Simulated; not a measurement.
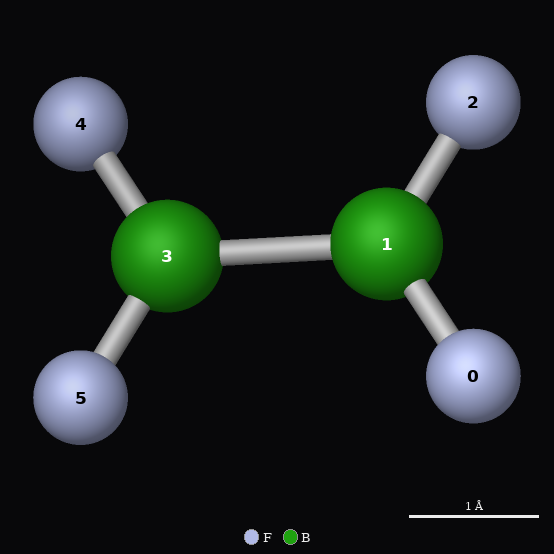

The picture shows the input geometry. Atoms are numbered from 0, in the order of the input.

Input file:

```yaml
crystal:
  periodic: [false, false, false]
  atoms:
    - {symbol: F, position_ang: [0.765018, -0.675846, 1.618136]}
    - {symbol: B, position_ang: [0.289071, -0.713932, 0.392576]}
    - {symbol: F, position_ang: [0.270725, -1.882105, -0.211586]}
    - {symbol: B, position_ang: [-0.289083, 0.713934, -0.392576]}
    - {symbol: F, position_ang: [-0.767242, 0.675429, -1.617263]}
    - {symbol: F, position_ang: [-0.268490, 1.882530, 0.210693]}
basis:
  gaussian: {orbitals: def2-SVP}
hamiltonian: {xc: {name: revPBE}, dispersion: d4}
md: {timestep: 2 fs, n_steps: 30, ensemble: nve, temperature: 700, initial_velocities: maxwell_boltzmann, seed: 369}
```

It was started with:

```sh
dft run in.yaml --threads 4 --pin off --events-out ev --progress --plain --max-ram 10444MiB
```

Result (its end):

```
mean field -12212.34839903 eV, -448.7955258372 hartree, gradient 8.5e-5 eV, S^2 0.000000; 0 other end points of the search recorded, 0 dependent functions left out
the calculation of the forces begins
reference -12212.34843597 eV, -448.7955271950 hartree; 23, 23 occupied and 61, 61 virtual orbitals, 900 factors
900 factors; their error is unknown
mean field -12212.34839903 eV, -448.7955258372 hartree, gradient 8.5e-5 eV, S^2 0.000000; 1 other end points of the search recorded, 0 dependent functions left out
the calculation of the forces begins
reference -12212.34843597 eV, -448.7955271950 hartree; 23, 23 occupied and 61, 61 virtual orbitals, 900 factors
md step    30: t =    60.00 fs  T =   501.3 K  F+E_penalty+E_count = -12212.65425674 eV  E_kin = 0.259193 eV  conserved = -12212.39506400 eV  (26 SCF iters, 3 dispersion substeps)
Total energy: -12212.65429368 eV, -448.8067672585 hartree
Atom 0 at     1.038347    -0.712842     1.522603 Å, force    -0.427687     0.098447    -0.133512 eV/Å
Atom 1 at     0.256818    -0.692593     0.428463 Å, force     1.343252    -0.542079     0.264130 eV/Å
Atom 2 at    -0.001853    -1.880451    -0.122710 Å, force    -0.265783     0.010258     0.081635 eV/Å
Atom 3 at    -0.189099     0.730484    -0.387685 Å, force    -1.611685     1.294527     0.907523 eV/Å
Atom 4 at    -0.500760     0.692036    -1.666106 Å, force     0.251449    -0.084884    -0.884502 eV/Å
Atom 5 at    -0.574261     1.879707     0.242990 Å, force     0.710453    -0.776269    -0.235273 eV/Å
Dipole moment:     0.033225    -0.010569    -0.012559 e Å
```

Self-consistency was reached.

The calculation behind this (6 atoms in its input) needed 16 s (wall time) on 4 threads of Arm Neoverse V1. The host was shared with other jobs. The program was a development build.
